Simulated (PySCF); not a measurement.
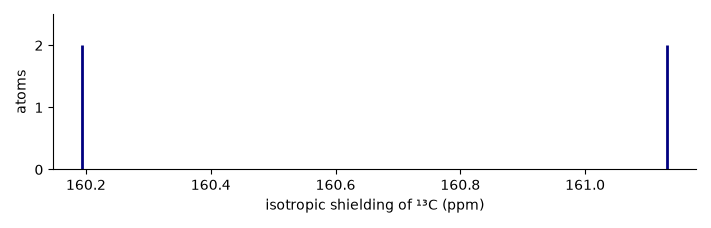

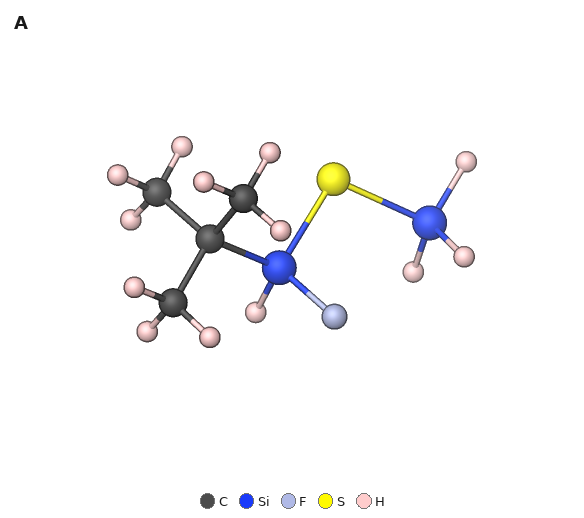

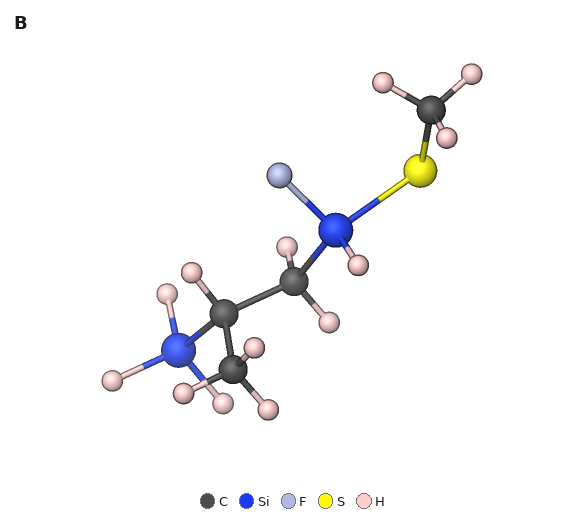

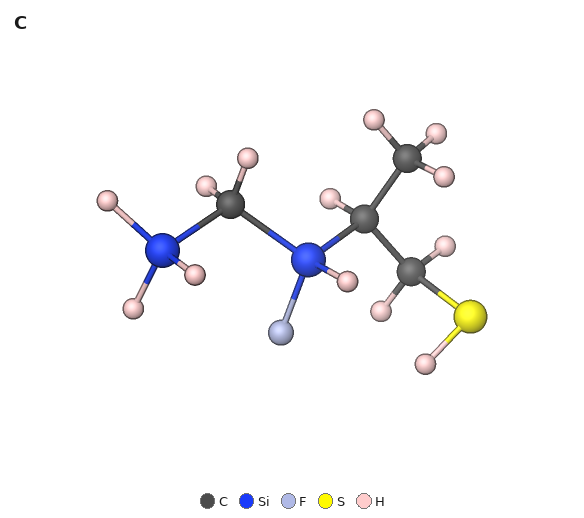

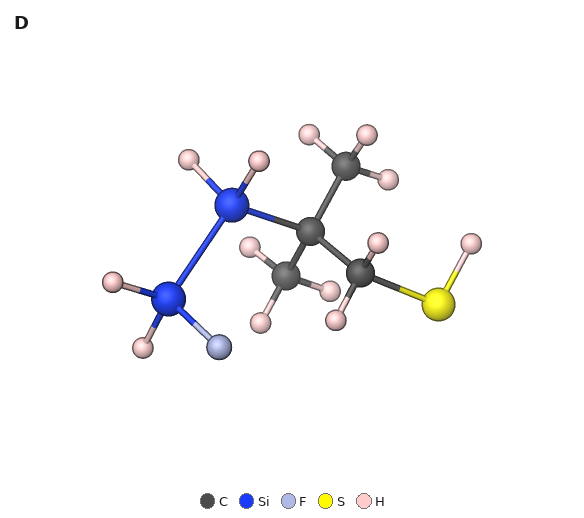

The sticks are computed shieldings of one of the molecules, for one fixed geometry (GFN2-xTB) with near-equal lines merged to their mean. Low shielding means a high chemical shift. Method: GIAO PBE0/pcSseg-1 NMR shielding, non-relativistic, gas phase (PySCF 2.14.0).

Which molecule gives this pattern?

Answer. A, `CC(C)(C)[Si@H](F)S[SiH3]`. Its 4 C atoms give lines at 160.2 (2 atoms), 161.1 (2 atoms) ppm.

The geometry is semi-empirical. Around Si such bond lengths and angles can be off by a tenth of an ångström or more and by several degrees, and values that hang on the shape move with them.

Run times: 4 timed runs behind this (PBE0/pcSseg-1 NMR shielding; inputs of 21 atoms) needed 2 to 2.7 min of wall time each, on one thread of Intel Xeon at 2.5 GHz. The hosts were shared, so the times are rough.
